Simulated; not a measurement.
S₂Ta (quartet)

Input

```
crystal:
  periodic: [false, false, false]
  atoms:
    - {symbol: Ta, position_ang: [-0.459708, 0.799679, -0.043609]}
    - {symbol: S, position_ang: [-1.268920, -1.265727, -0.056763]}
    - {symbol: S, position_ang: [1.728638, 0.466048, 0.100372]}
basis:
  gaussian: {orbitals: def2-TZVP, initial_orbitals: start.molden}
magnetization: {spin_polarized: true, initial_magnetization: 3}
hamiltonian: {xc: pbe0, dispersion: d4}
output: {orbitals: {seedname: orbitals}}
```

Run with:

```sh
dft run in.yaml --threads 4 --pin off --events-out ev --progress --plain --max-ram 3916MiB
```

Geometry: r2SCAN-D4/def2-TZVP; core potentials replace the inner electrons of Ta.

Method: UKS PBE0-D4/def2-TZVP.

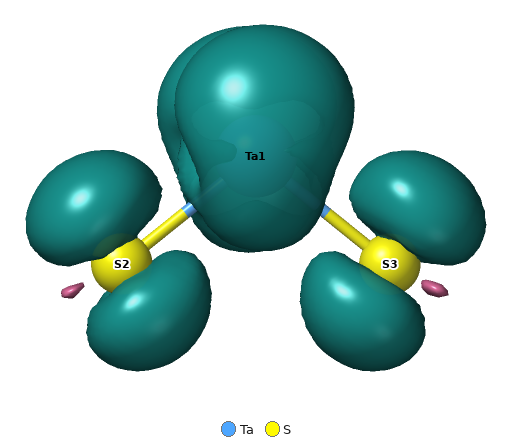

Figure 1. Isosurfaces of the spin density at +0.03 (teal) and −0.03 e/Å³ (pink), seen across its widest extent.

**Which atoms carry the spin?**

The unpaired spin (3 electrons) lies mostly on Ta1 (about 1.9), S2 (about 0.5) and S3 (about 0.5), in electrons by Hirshfeld's partition.

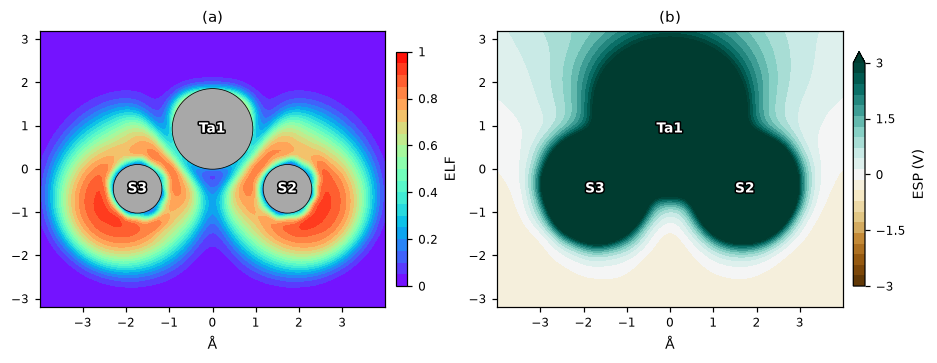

Figure 2. (a) electron localisation function; (b) electrostatic potential on the molecular plane. Grey discs cover the atomic cores in the ELF map.

**What does the map show?**

The plane passes through Ta and S nuclei. Ta–S (2.22 Å): the ELF peaks at about 0.80 in the valence shell of S, 0.9 Å from its nucleus, and is about 0.50 at the midpoint. In this plane, outside the dense part of the molecule, the potential is most negative (−0.4 V) near S2 and S3.

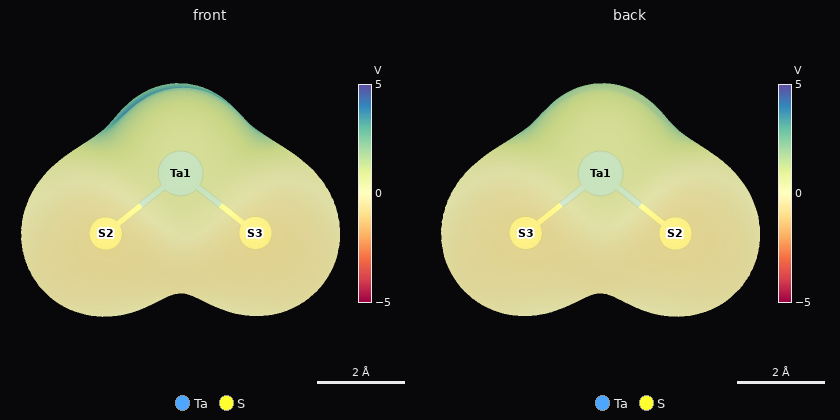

Figure 3. The electrostatic potential painted on the density surface at 0.002 e/bohr³, seen from the front and from behind; red is negative and blue positive.

**Which sites attract a positive test charge, and which a negative one?**

A positive charge is drawn to the negative regions and a negative charge to the positive ones. The most negative region (about −0.6 V, or −14 kcal/mol for a unit charge) lies over S2 and S3, the most positive (about +4.0 V, or +92 kcal/mol for a unit charge) over Ta1.

Cost: the PBE0-D4/def2-TZVP single point behind this (3 atoms in its input) took 6 s of wall time on 4 threads of Arm Neoverse V2. The host was shared, so the time is rough. The program was a development build.
